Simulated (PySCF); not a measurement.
# C6H11NO (SMILES CN/C(C)=C\C(C)=O): what the fields show

Input

```
{"job": {"kind": "nmr", "xc": "BP86", "basis": "pcSseg-1", "solvent": "acetone", "pop": false}, "charge": 0, "multiplicity": 1}
C     -1.551222     1.600527     0.284087
N     -1.660737     0.324202    -0.409281
C     -0.755645    -0.685989     0.001398
C     -1.466860    -1.927198     0.442180
C      0.585577    -0.589524     0.056801
C      1.398178     0.479772    -0.520441
C      2.879113     0.344458    -0.246549
O      0.953844     1.379154    -1.207760
H     -1.529834     1.410623     1.356672
H     -2.444951     2.178011     0.049117
H     -0.671706     2.190364     0.008792
H     -1.595991     0.476923    -1.411082
H     -2.128445    -2.260081    -0.355361
H     -0.776416    -2.723980     0.701931
H     -2.094478    -1.695042     1.301380
H      1.141332    -1.413797     0.482500
H      3.247264    -0.583919    -0.679148
H      3.416571     1.182481    -0.682167
H      3.054406     0.313018     0.826933
```

Launched as:

```sh
OMP_NUM_THREADS=1 python ens_run.py task.json out
```

Geometry: GFN2-xTB.

Level of theory: BP86/pcSseg-1, SCF density, in a acetone solvent model, non-relativistic in PySCF.

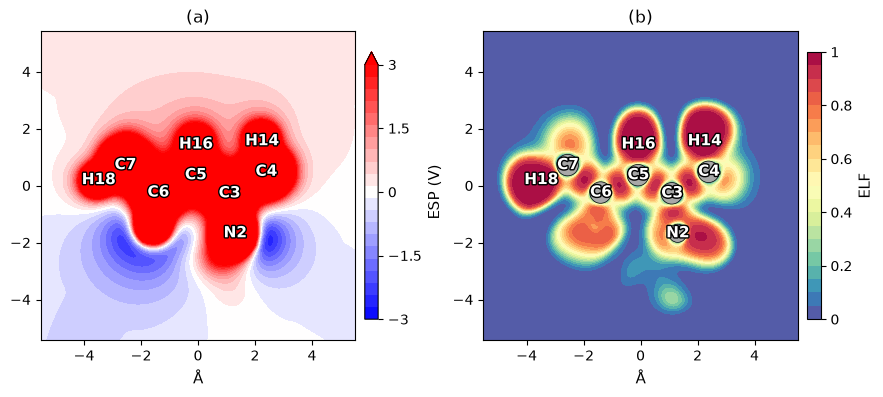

Figure 1. (a) molecular electrostatic potential; (b) ELF on the plane of atoms N2, C3 and C4. Grey discs cover the atomic cores in the ELF map.

Q: What does the map show?

A:
- The section cuts through N, C and H sites.
- C–C (1.35 Å): the ELF peaks at about 0.95 between the atoms: a covalent bond.
- C–N (1.42 Å): the ELF peaks at about 0.90 between the atoms: a shared electron pair.
- C–C (1.46 Å): the ELF peaks at about 0.95 between the atoms, as expected for localised, covalent bonding.
- C–C (1.51 Å): the ELF peaks at about 0.95 between the atoms; a covalent bond.
- C–H (1.08 Å): the ELF climbs to about 1 towards the hydrogen, as it does in any bond to H (a covalent bond by its length).
- The ELF also peaks beside N2 and O8, away from the bonds: lone-pair regions.
- In this plane, outside the dense part of the molecule, the potential is most negative (−2.5 V) near N2.

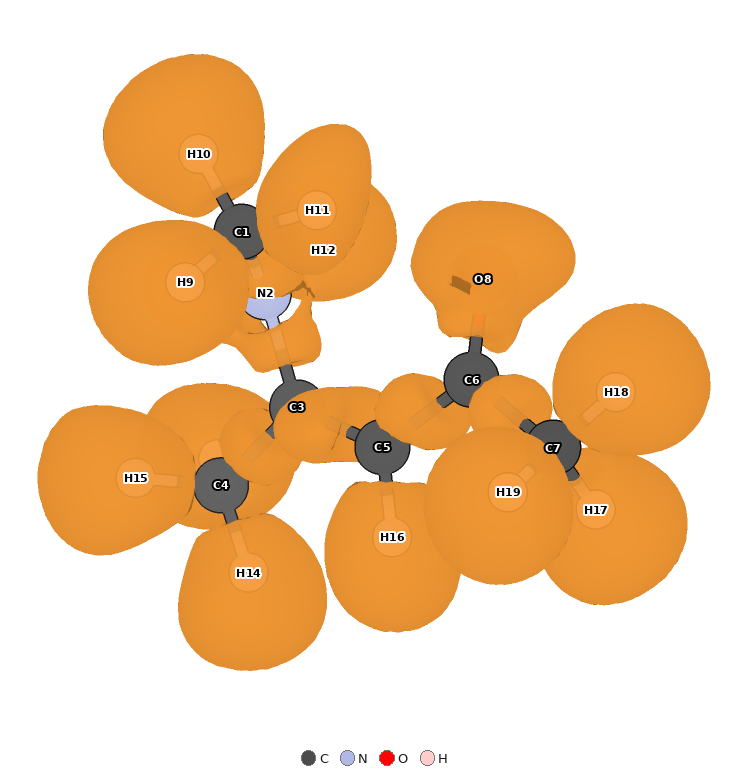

Figure 2. Isosurface of the ELF at 0.75 (orange), seen at a tilt. Core shells and regions of very low density are left out.

Q: Describe the localisation domains.

A: The ELF exceeds this value in four regions between bonded C–C atoms (shared pairs), ten regions around hydrogen nuclei, one region on O in which the atom's valence shell and bonds are merged and one joined region spread over several atoms (H, N), in which their bonds and any lone pairs are merged.


C–O (1.22 Å): the ELF peaks at about 0.85 between the atoms (a multiple bond).

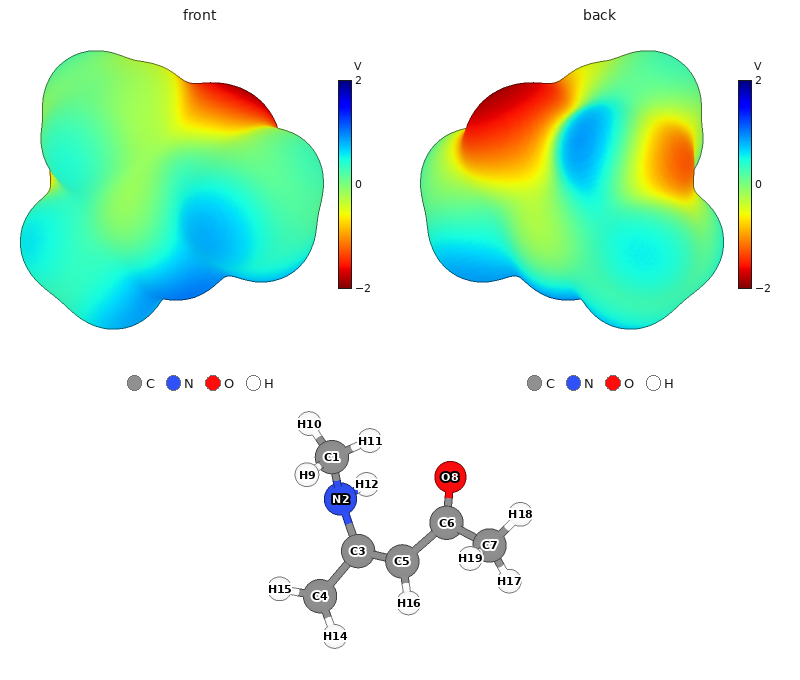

Figure 3. The electrostatic potential painted on the density surface at 0.001 e/bohr³, seen from the front and from behind; red is negative and blue positive. The bare structure is drawn below in the same view.

Q: Which sites attract a positive test charge, and which a negative one?

A: A positive charge is drawn to the negative regions and a negative charge to the positive ones. The most negative region (about −1.8 V) lies over O8, the most positive (about +1.0 V) over H16. O8 is a likely acceptor of a hydrogen bond.

The BP86/pcSseg-1 NMR shielding run behind this (19 atoms in its input) took 25 s (wall time) on one thread of Arm Neoverse V2, with a peak memory of 0.8 GiB. The host was shared with other jobs, which can slow a run.
